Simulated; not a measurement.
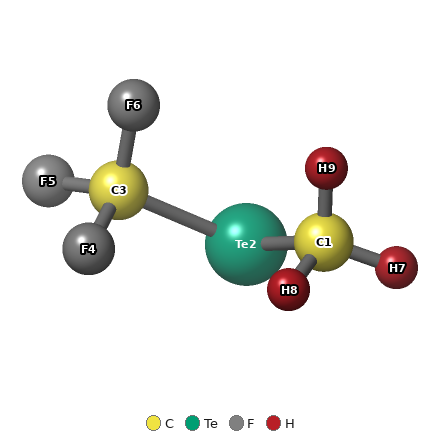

The system is C₂H₃F₃Te (SMILES C[Te]C(F)(F)F) with the probe K+; the picture shows it without the atoms that are moved over the map. The probe is moved over a plane parallel to the molecule's main plane, 3.37 Å above it. Coordinates scanned: (1) x of the probe's K atom; (2) y of the probe's K atom. Nothing is relaxed (molecule and probe rigid). The grid has 15 × 9 points. Energies are in kJ/mol, from molecule and probe far apart, each relaxed in its own basis (no counterpoise correction). Energies and slopes of some neighbouring points disagree (a jump in structure or state, or too coarse a mesh). All numbers below come from RKS PBE0-D4/def2-SVP.

Range: x of the probe's K atom from −4.62 to 4.62 Å; y of the probe's K atom from −2.64 to 2.64 Å.

Question: What will the energy surface look like?

Answer: The lowest grid point is at x of the probe's K atom = −0.66 Å, y of the probe's K atom = −0.66 Å [nearest 1 F at 2.71 Å], −60.1 kJ/mol from molecule and probe far apart, each relaxed in its own basis (no counterpoise correction). The highest grid point, x of the probe's K atom = 4.62 Å, y of the probe's K atom = 2.64 Å [nearest 1 H at 3.77 Å], lies 58.3 kJ/mol above the lowest.

```tsv
y of the probe's K atom ↓, x of the probe's K atom →	−4.62	−3.96	−3.30	−2.64	−1.98	−1.32	−0.66	0.00	0.66	1.32	1.98	2.64	3.30	3.96	4.62
2.64	−15.9	−21.1	−27.9	−35.3	−41.3	−43.0	−42.3	−40.0	−36.8	−29.6	−21.0	−14.2	−9.6	−5.6	−1.9
1.98	−18.8	−25.8	−34.7	−43.7	−47.5	−49.0	−47.6	−45.1	−38.6	−28.0	−17.8	−10.4	−10.1	−8.6	−4.1
1.32	−21.5	−30.0	−40.5	−48.8	−51.8	−48.5	−42.7	−44.9	−44.2	−34.5	−22.1	−12.8	−8.0	−11.3	−6.2
0.66	−23.5	−32.9	−44.2	−51.5	−53.8	−47.3	−39.6	−46.0	−50.2	−42.3	−29.8	−19.4	−12.2	−14.5	−8.2
0.00	−24.2	−33.9	−45.4	−52.8	−55.2	−54.2	−51.6	−55.0	−55.3	−47.9	−37.7	−27.3	−18.1	−18.3	−9.9
−0.66	−23.7	−32.8	−43.7	−53.6	−54.2	−58.2	−60.1	−59.8	−55.3	−48.2	−40.9	−32.3	−24.5	−20.9	−10.9
−1.32	−21.9	−29.9	−39.6	−49.7	−55.8	−55.3	−58.5	−57.8	−52.5	−46.4	−41.1	−34.3	−28.7	−21.6	−11.2
−1.98	−19.4	−25.8	−33.8	−42.5	−51.0	−56.8	−54.4	−54.0	−50.6	−45.8	−41.0	−34.8	−30.1	−20.7	−10.5
−2.64	−16.4	−21.2	−27.3	−34.3	−41.5	−48.3	−51.8	−49.3	−47.4	−44.2	−39.7	−34.7	−28.6	−18.1	−8.9
```

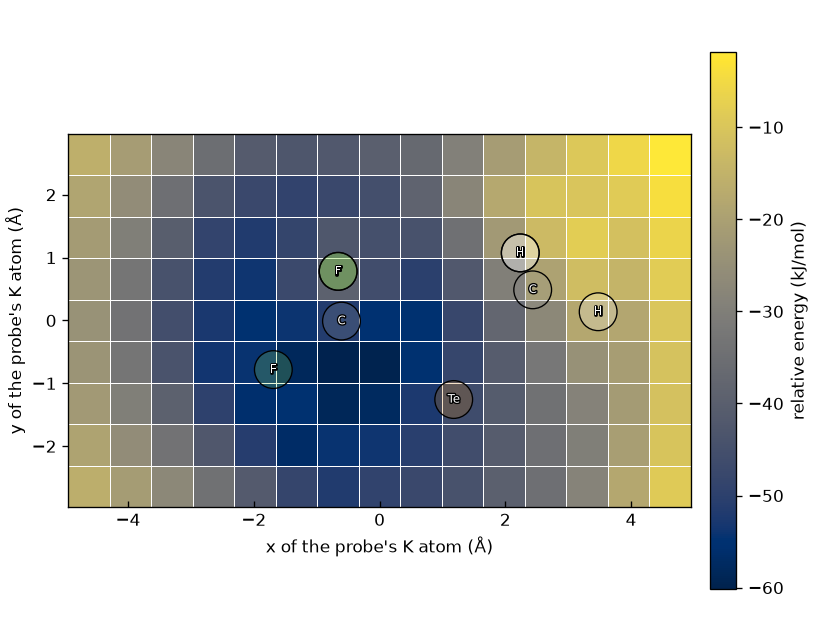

The picture shows one coloured cell a grid point, labelled circles for the molecule's atoms, projected on the plane.

Time for the 135 points that were run: 48 min on 1 thread of Arm Neoverse N1, on a shared host.
